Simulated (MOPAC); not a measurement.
**C$_{2}$HAlClF: geometry relaxation (part 1 of 2)**

C$_{2}$HAlClF, SMILES C#[C][Al]([F])[Cl], computed with MNDO, closed shell (MOPAC 23.2.5).

The atoms were displaced at random from an optimised geometry.

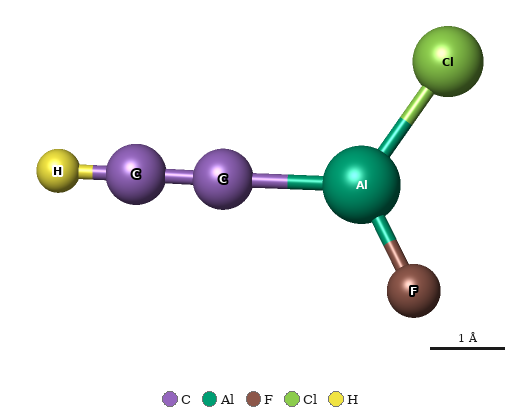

*The input geometry (ball-and-stick view, seen at a tilt). Sticks mark near contacts.*

Bond lengths as drawn: Al–C 1.90 Å, Al–Cl 2.07 Å, Al–F 1.65 Å, C–C 1.19 Å and C–H 1.07 Å.

**Summary**

```tsv
quantity	value
outcome	converged
total energy	−42.430474 hartree
dispersion energy	0.000000 hartree
heat of formation	−110.58 kcal/mol
basis functions	21
largest force	0.001 eV/Å
HOMO	−11.34 eV
LUMO	−0.10 eV
dipole moment	3.08 D
hardware	1 thread of Arm Neoverse V2, 24 GiB of memory available, shared host
peak memory	0.088 GiB
```

**Notes**

MOPAC's energies along a path are heats of formation.

**Input (c2halclf.mop)**
```
MNDO CHARGE=0 DISP CYCLES=300 BONDS GNORM=0.05 GRADIENTS AUX(PRECISION=6) T=10M THREADS=1
C2HAlClF

C      0.068345 +1     0.555605 +1     1.785345 +1
C      0.023062 +1     0.151827 +1     0.661834 +1
Al    -0.072658 +1    -0.448916 +1    -1.136420 +1
F     -0.439515 +1    -2.033376 +1    -1.428589 +1
Cl     0.311788 +1     0.810333 +1    -2.730768 +1
H      0.117706 +1     0.902002 +1     2.792357 +1
```

Command:
```bash
mopac c2halclf.mop
```

**Log**
```
MOPAC v23.2.5
MNDO CALCULATION RESULTS

 *  MNDO       - The MNDO Hamiltonian to be used
 *
 *
 *
 *                 CHARGE ON SYSTEM = 0
 *
 *
 *
 *  THREADS=1  - MULTI-THREADING NOT USED
 *  CYCLES=    - DO A MAXIMUM OF 300 STEPS
 *  GNORM      - EXIT WHEN GRADIENT NORM DROPS BELOW 0.050
 *  AUX        - OUTPUT AUXILIARY INFORMATION
 *  GRADIENTS  - ALL GRADIENTS TO BE PRINTED
 *  DISP       - PRINT DISPERSION AND HYDROGEN BOND ENERGIES
 *  BONDS      - FINAL BOND-ORDER MATRIX TO BE PRINTED
MNDO CHARGE=0 DISP CYCLES=300 BONDS GNORM=0.05 GRADIENTS AUX(PRECISION=6) T=10M THREADS=1
 C2HAlClF

   ATOM   CHEMICAL          X               Y               Z
  NUMBER   SYMBOL      (ANGSTROMS)     (ANGSTROMS)     (ANGSTROMS)

     1       C          0.06834500  *   0.55560500  *   1.78534500  *
     2       C          0.02306200  *   0.15182700  *   0.66183400  *
     3      Al         -0.07265800  *  -0.44891600  *  -1.13642000  *
     4       F         -0.43951500  *  -2.03337600  *  -1.42858900  *
     5      Cl          0.31178800  *   0.81033300  *  -2.73076800  *
     6       H          0.11770600  *   0.90200200  *   2.79235700  *

          CARTESIAN COORDINATES

    NO.       ATOM           X           Y           Z

     1         C          0.0683      0.5556      1.7853
     2         C          0.0231      0.1518      0.6618
     3        Al         -0.0727     -0.4489     -1.1364
     4         F         -0.4395     -2.0334     -1.4286
     5        Cl          0.3118      0.8103     -2.7308
     6         H          0.1177      0.9020      2.7924

           Empirical Formula: C2 H Al F Cl  =     6 atoms

      MOLECULAR POINT GROUP   :   Cs

      RHF CALCULATION, NO. OF DOUBLY OCCUPIED LEVELS = 13

          Geometry optimization using EF

          DIAGONAL MATRIX USED AS START HESSIAN
```

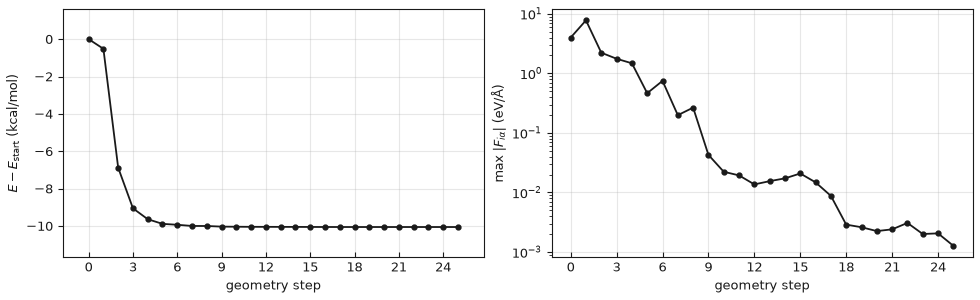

*Progress of the relaxation, step by step (steps are counted from 0).*

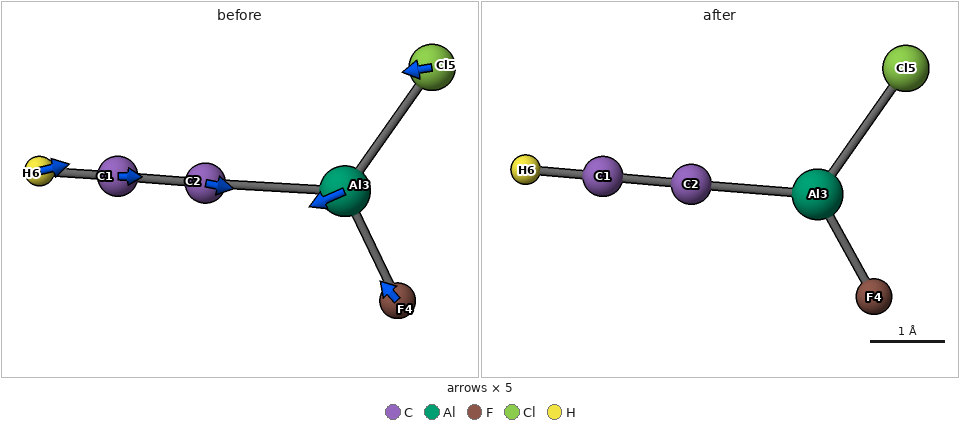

*Before (left) and after (right) the relaxation, at one scale (ball-and-stick view, seen at a tilt). The blue arrows give the displacements, magnified 5 times.*

After 25 geometry steps the energy has fallen by 10.1 kcal/mol. The largest force component goes from 4 to 0.0013 eV/Å. Al3 moves most after the best rigid fit: 0.11 Å. By element the largest moves are Al 0.11 Å, H 0.09 Å, Cl 0.09 Å, C 0.08 Å, F 0.07 Å. Distances before and after: C2–Al3 1.898 → 1.721 Å, Al3–F4 1.652 → 1.587 Å, Al3–Cl5 2.068 → 2.100 Å, C1–H6 1.066 → 1.053 Å. Among the angles that change: C2–Al3–F4 118.8° → 123.2°, F4–Al3–Cl5 119.3° → 116.2°. (Atoms are counted from 1 in the order of the input.)

```
 CYCLE:     1 TIME:   0.008 TIME LEFT: 10.00M  GRAD.:   140.825 HEAT: -100.5307
 CYCLE:     2 TIME:   0.000 TIME LEFT: 10.00M  GRAD.:   236.383 HEAT: -101.0471
 CYCLE:     3 TIME:   0.000 TIME LEFT: 10.00M  GRAD.:    86.504 HEAT: -107.4095
 CYCLE:     4 TIME:   0.000 TIME LEFT: 10.00M  GRAD.:    52.044 HEAT: -109.5829
 CYCLE:     5 TIME:   0.008 TIME LEFT: 10.00M  GRAD.:    52.489 HEAT: -110.1659
 CYCLE:     6 TIME:   0.000 TIME LEFT: 10.00M  GRAD.:    19.279 HEAT: -110.4150
 CYCLE:     7 TIME:   0.000 TIME LEFT: 10.00M  GRAD.:    24.513 HEAT: -110.4642
 CYCLE:     8 TIME:   0.000 TIME LEFT: 10.00M  GRAD.:     8.153 HEAT: -110.5274
 CYCLE:     9 TIME:   0.000 TIME LEFT: 10.00M  GRAD.:    10.199 HEAT: -110.5293
 CYCLE:    10 TIME:   0.008 TIME LEFT: 10.00M  GRAD.:     1.724 HEAT: -110.5630
 CYCLE:    11 TIME:   0.000 TIME LEFT: 10.00M  GRAD.:     1.038 HEAT: -110.5693
 CYCLE:    12 TIME:   0.000 TIME LEFT: 10.00M  GRAD.:     0.840 HEAT: -110.5745
 CYCLE:    13 TIME:   0.000 TIME LEFT: 10.00M  GRAD.:     0.604 HEAT: -110.5756
 CYCLE:    14 TIME:   0.000 TIME LEFT: 10.00M  GRAD.:     0.663 HEAT: -110.5774
 CYCLE:    15 TIME:   0.008 TIME LEFT: 10.00M  GRAD.:     0.811 HEAT: -110.5788
 CYCLE:    16 TIME:   0.000 TIME LEFT: 10.00M  GRAD.:     0.902 HEAT: -110.5814
 CYCLE:    17 TIME:   0.000 TIME LEFT: 10.00M  GRAD.:     0.654 HEAT: -110.5829
 CYCLE:    18 TIME:   0.000 TIME LEFT: 10.00M  GRAD.:     0.399 HEAT: -110.5842
 CYCLE:    19 TIME:   0.000 TIME LEFT: 10.00M  GRAD.:     0.115 HEAT: -110.5844
 CYCLE:    20 TIME:   0.008 TIME LEFT: 10.00M  GRAD.:     0.090 HEAT: -110.5844
 CYCLE:    21 TIME:   0.000 TIME LEFT: 10.00M  GRAD.:     0.088 HEAT: -110.5844
 CYCLE:    22 TIME:   0.000 TIME LEFT: 10.00M  GRAD.:     0.122 HEAT: -110.5845
 CYCLE:    23 TIME:   0.000 TIME LEFT: 10.00M  GRAD.:     0.141 HEAT: -110.5845
 CYCLE:    24 TIME:   0.008 TIME LEFT: 10.00M  GRAD.:     0.073 HEAT: -110.5845
 CYCLE:    25 TIME:   0.000 TIME LEFT: 10.00M  GRAD.:     0.102 HEAT: -110.5845
 CYCLE:    26 TIME:   0.000 TIME LEFT: 10.00M  GRAD.:     0.046 HEAT: -110.5845

     GRADIENT =  0.04624 IS LESS THAN CUTOFF =  0.05000

 -------------------------------------------------------------------------------
 MNDO CHARGE=0 DISP CYCLES=300 BONDS GNORM=0.05 GRADIENTS AUX(PRECISION=6) T=10M THREADS=1
 C2HAlClF

     GEOMETRY OPTIMISED USING EIGENVECTOR FOLLOWING (EF).
     SCF FIELD WAS ACHIEVED

                              MNDO CALCULATION

          FINAL HEAT OF FORMATION =       -110.58454 KCAL/MOL =    -462.68573 KJ/MOL

          TOTAL ENERGY            =     -26625.52482 KCAL/MOL = ELECTRONIC ENERGY + CORE-CORE REPULSION
          ENERGY OF ATOMS         =      26514.94028 KCAL/MOL
                              SUM =       -110.58454 KCAL/MOL
          DISPERSION ENERGY       =          0.00000 KCAL/MOL
                              SUM =       -110.58454 KCAL/MOL = FINAL HEAT OF FORMATION

          TOTAL ENERGY            =      -1154.59203 EV
          ELECTRONIC ENERGY       =      -2477.68221 EV
          CORE-CORE REPULSION     =       1323.09018 EV
          COSMO AREA              =        127.41 SQUARE ANGSTROMS
          COSMO VOLUME            =        114.02 CUBIC ANGSTROMS

          GRADIENT NORM           =          0.04624          =       0.01888 PER ATOM
          IONIZATION POTENTIAL    =         11.342937 EV
          HOMO LUMO ENERGIES (EV) =        -11.343 -0.098
          NO. OF FILLED LEVELS    =         13
          MOLECULAR WEIGHT        =        106.4628         POINT GROUP:  Cs

          MOLECULAR DIMENSIONS (Angstroms)

            Atom       Atom       Distance
            H     6   Cl     5     5.35448
           Cl     5    F     4     2.88995
           Al     3    C     2     0.00028

          SCF CALCULATIONS        =         32

          WALL-CLOCK TIME         =      0.055 SECONDS
          COMPUTATION TIME        =      0.028 SECONDS

       FINAL  POINT  AND  DERIVATIVES

   PARAMETER     ATOM    TYPE            VALUE        GRADIENT
      1          1  C    CARTESIAN X     0.070911     -0.014327  KCAL/ANGSTROM
      2          1  C    CARTESIAN Y     0.541367      0.000124  KCAL/ANGSTROM
      3          1  C    CARTESIAN Z     1.688470     -0.007686  KCAL/ANGSTROM
      4          2  C    CARTESIAN X     0.010585     -0.013548  KCAL/ANGSTROM
      5          2  C    CARTESIAN Y     0.119083     -0.000119  KCAL/ANGSTROM
      6          2  C    CARTESIAN Z     0.560634      0.009115  KCAL/ANGSTROM
      7          3 Al    CARTESIAN X    -0.071406      0.029315  KCAL/ANGSTROM
      8          3 Al    CARTESIAN Y    -0.469065     -0.009131  KCAL/ANGSTROM
      9          3 Al    CARTESIAN Z    -1.054482      0.011890  KCAL/ANGSTROM
     10          4  F    CARTESIAN X    -0.428764     -0.010559  KCAL/ANGSTROM
     11          4  F    CARTESIAN Y    -1.972713      0.009082  KCAL/ANGSTROM
     12          4  F    CARTESIAN Z    -1.415831     -0.009730  KCAL/ANGSTROM
     13          5 Cl    CARTESIAN X     0.307624     -0.004756  KCAL/ANGSTROM
     14          5 Cl    CARTESIAN Y     0.809686      0.001489  KCAL/ANGSTROM
     15          5 Cl    CARTESIAN Z    -2.676349     -0.003835  KCAL/ANGSTROM
     16          6  H    CARTESIAN X     0.123458      0.013875  KCAL/ANGSTROM
     17          6  H    CARTESIAN Y     0.908902     -0.001445  KCAL/ANGSTROM
     18          6  H    CARTESIAN Z     2.674042      0.000245  KCAL/ANGSTROM

   ATOM   CHEMICAL          X               Y               Z
  NUMBER   SYMBOL      (ANGSTROMS)     (ANGSTROMS)     (ANGSTROMS)

     1       C          0.07091077  *   0.54136716  *   1.68847042  *
     2       C          0.01058513  *   0.11908262  *   0.56063363  *
     3      Al         -0.07140584  *  -0.46906462  *  -1.05448201  *
     4       F         -0.42876373  *  -1.97271324  *  -1.41583112  *
     5      Cl          0.30762426  *   0.80968574  *  -2.67634910  *
     6       H          0.12345812  *   0.90890227  *   2.67404155  *

                             CARTESIAN COORDINATES

   1    C        0.070910767     0.541367156     1.688470422
   2    C        0.010585131     0.119082623     0.560633635
   3   Al       -0.071405844    -0.469064619    -1.054482013
   4    F       -0.428763726    -1.972713239    -1.415831116
   5   Cl        0.307624260     0.809685744    -2.676349096
   6    H        0.123458122     0.908902269     2.674041553

           Empirical Formula: C2 H Al F Cl  =     6 atoms

      MOLECULAR POINT GROUP   :   Cs

                  EIGENVALUES
 -42.84083 -35.49677 -24.21453 -20.79762 -16.27380 -15.71877 -15.22446 -15.15956
 -13.42304 -12.59539 -12.38509 -11.42868 -11.34294  -0.09801  -0.02358   1.49092
   1.99718   3.16754   4.41260   4.92707   7.35905

              NET ATOMIC CHARGES AND DIPOLE CONTRIBUTIONS

  ATOM NO.   TYPE          CHARGE      No. of ELECS.   s-Pop       p-Pop
    1          C          -0.067443        4.0674     1.25205     2.81539
    2          C          -0.404632        4.4046     1.30486     3.09977
    3         Al           1.158382        1.8416     0.69768     1.14394
    4          F          -0.426433        7.4264     1.83468     5.59175
    5         Cl          -0.410830        7.4108     1.98191     5.42892
    6          H           0.150956        0.8490     0.84904
 DIPOLE           X         Y         Z       TOTAL
 POINT-CHG.    -0.080     0.085     2.616     2.619
 HYBRID        -0.031    -0.055     0.460     0.464
 SUM           -0.111     0.030     3.076     3.078

          ATOMIC ORBITAL ELECTRON POPULATIONS

     Atom    s        px        py        pz
    1  C   1.25205   0.92194   0.95707   0.93637
    2  C   1.30486   1.04144   1.02771   1.03062
    3 Al   0.69768   0.21564   0.41210   0.51620
    4  F   1.83468   1.88287   1.76749   1.94139
    5 Cl   1.98191   1.93239   1.80101   1.69551
    6  H   0.84904

          BONDING CONTRIBUTION OF EACH M.O.

  0.7485  1.7136  0.1721  1.7792  1.0673  0.8456  1.2549  0.4842  0.9386  0.2193
  0.1287  1.9662  1.9662 -0.9618 -1.8734 -1.9516 -1.7079 -1.5860 -1.8709 -1.4156
 -1.9172

            (VALENCIES)   BOND ORDERS

     1  C     (3.914)     2  C 2.904     6  H 0.946     3 Al 0.047

     2  C     (3.834)     1  C 2.904     3 Al 0.875     6  H 0.025     5 Cl 0.017     4  F 0.012

     3 Al     (2.691)     4  F 0.914     2  C 0.875     5 Cl 0.849     1  C 0.047

     4  F     (0.963)     3 Al 0.914     5 Cl 0.030     2  C 0.012

     5 Cl     (0.906)     3 Al 0.849     4  F 0.030     2  C 0.017

     6  H     (0.977)     1  C 0.946     2  C 0.025

 *                    *
 * JOB ENDED NORMALLY *
 *                    *

 TOTAL JOB TIME:             0.05 SECONDS

 == MOPAC DONE ==
```

**Trajectory as extended XYZ (Å, eV, eV/Å), 26 frames, from step=0 to step=25**
```
6
Properties=species:S:1:pos:R:3:forces:R:3 step=0 energy=-4.35942
C     0.0683    0.5556    1.7853    0.1058   0.3591   1.2480
C     0.0231    0.1518    0.6618   -0.2537  -1.1973  -3.9902
Al   -0.0727   -0.4489   -1.1364   -0.3492  -1.4187   3.1786
F    -0.4395   -2.0334   -1.4286    0.5088   2.2723   0.3300
Cl    0.3118    0.8103   -2.7308    0.0313   0.1545  -0.2145
H     0.1177    0.9020    2.7924   -0.0430  -0.1698  -0.5519
6
Properties=species:S:1:pos:R:3:forces:R:3 step=1 energy=-4.38182
C     0.0685    0.5590    1.8036   -0.2666  -2.7070  -7.7706
C     0.0197    0.1339    0.5894    0.1291   1.9157   5.5667
Al   -0.0763   -0.4692   -1.0875    0.0360   0.0067   1.0385
F    -0.4332   -2.0016   -1.4293    0.1971   0.9088   0.1912
Cl    0.3123    0.8138   -2.7396   -0.1096  -0.3219   0.4270
H     0.1168    0.8990    2.7820    0.0140   0.1977   0.5472
```
